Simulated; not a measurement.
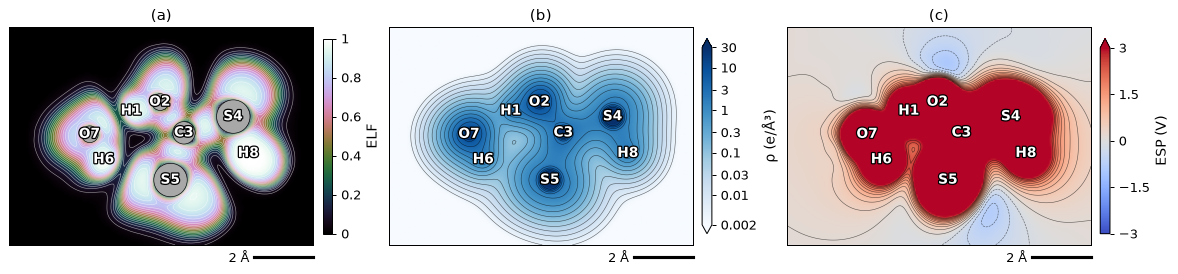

Figure. CH2OS2···H2O. (a) ELF; (b) total electron density; (c) electrostatic potential on the plane of atoms O2, C3 and S5. Grey discs cover the atomic cores in the ELF map.

The reactant side of a reaction path; geometry: PBE0-D4/def2-TZVP.

Computed with RKS PBE0-D4/def2-TZVPP.

Input file:

```
crystal:
  periodic: [false, false, false]
  atoms:
    - {symbol: H, position_ang: [-0.259154, -1.104059, -0.222753]}
    - {symbol: O, position_ang: [-0.503755, -0.773071, 0.695228]}
    - {symbol: C, position_ang: [-0.084542, 0.452978, 0.861513]}
    - {symbol: S, position_ang: [-0.526228, 1.007252, 2.458222]}
    - {symbol: S, position_ang: [0.737387, 1.365553, -0.240129]}
    - {symbol: H, position_ang: [0.665063, -0.442471, -1.714884]}
    - {symbol: O, position_ang: [0.295077, -1.347476, -1.713540]}
    - {symbol: H, position_ang: [0.022089, 2.220965, 2.305340]}
    - {symbol: H, position_ang: [-0.345937, -1.379570, -2.428895]}
basis:
  gaussian: {orbitals: def2-TZVPP}
hamiltonian: {xc: pbe0, dispersion: d4}
output: {orbitals: {seedname: orbitals}}
```

Command:

```sh
dft run in.yaml --threads 4 --pin off --events-out ev --progress --plain --max-ram 9574MiB
```

Question: Interpret the plot.

Answer:
- Atoms in the plane: H, O, C and S.
- O7···H1 (1.61 Å): the density falls to about 0.4 e/Å³ on the way; the ELF dips to about 0.25 between them: a closed-shell contact with the geometry of a hydrogen bond.
- C–O (1.31 Å): the density is about 2.7 e/Å³ at the midpoint; the ELF peaks at about 0.90 between the atoms: a short, strongly polar bond.
- C–S (1.65 Å): ρ is about 1.6 e/Å³ halfway; the ELF peaks at about 0.90 between the atoms, as expected for a covalent bond.
- O–H (0.98 Å): ρ is about 3.8 e/Å³ halfway; the ELF climbs to about 1 towards the hydrogen, as it does in any bond to H: an ordinary covalent bond to hydrogen.
- C–S (1.75 Å): the density is about 1.4 e/Å³ at the midpoint; the ELF peaks at about 0.95 between the atoms (localised, covalent bonding).
- The ELF also peaks beside S5, S4 and O2, away from the bonds: lone-pair regions.
- Outside the dense part of the complex the potential is most negative (−1.0 V) near O2.

The PBE0-D4/def2-TZVPP run behind this (9 atoms in its input) took 2.8 s on 4 threads of Arm Neoverse V1. The host was shared, and the program was a development build.
